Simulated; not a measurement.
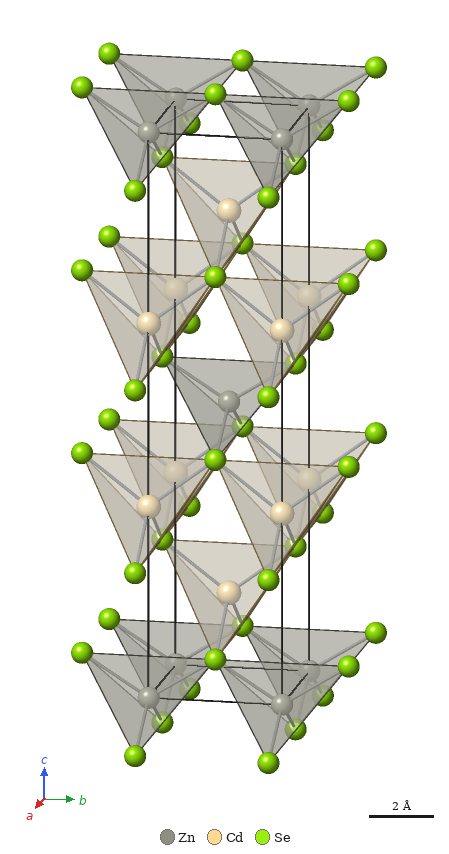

A polyhedral picture of a crystal structure, seen slightly off an axis. The edges of the conventional unit cell are marked. A few atoms beyond the faces are included.

ZnCd₂Se₃, space group I-4m2 (No. 119), a = 4.254 Å, b = 4.254 Å, c = 18.269 Å, α = 90.00°, β = 90.00°, γ = 90.00°. Provenance: a structure type filled with these elements by a generator (whether the compound takes this form wasn't checked). Earlier steps of the study, as a rule a relaxation of our own, may have changed the cell and positions, so they can lie some per cent off the listed ones. The program was used for an electronic-structure calculation on it.

This one geometry was computed with an electronic-structure code (DFT, plane waves, PAW) at three levels of theory: r2SCAN, LDA and PBE.

### Which level gives the highest pressure at this volume, and what does that say about its equilibrium volume?

Highest: PBE (0.0 GPa), which points to the largest equilibrium volume. Lowest, with the smallest volume: LDA (-4.6 GPa). Levels within 0.5 GPa of each other can't be told apart.

### How does the band gap change with the level of theory?

LDA: a gap of 0.34 eV, direct; PBE: a gap of 0.61 eV, direct; r2SCAN: a gap of 1.11 eV, direct.

### Collect the results in a table.

| level | cutoff (eV) | k-mesh of the run's cell | gap (eV) | pressure (GPa) |
| --- | --- | --- | --- | --- |
| r2SCAN | 500 | 10×10×10 | 1.11 | -1.7 |
| LDA | 420 | 10×10×10 | 0.34 | -4.6 |
| PBE | 420 | 10×10×10 | 0.61 | 0.0 |

Gaps are taken on the k-mesh, the band path or extra points of each run.

Wall-clock times with 6 atoms in the input: PBE single point, 2.7 min; LDA single point, 2.7 min; r2SCAN single point, 4.8 min. They ran on 4 threads of Arm Neoverse V1. Launch command: `dft run input.yaml --threads 4 --pin off --max-ram 8192MiB --backend cpu --events-out ev --progress --plain --runs-dir out`. The times give a sense of scale, and aren't a controlled comparison. The hosts were shared with other jobs. The program was a development build.
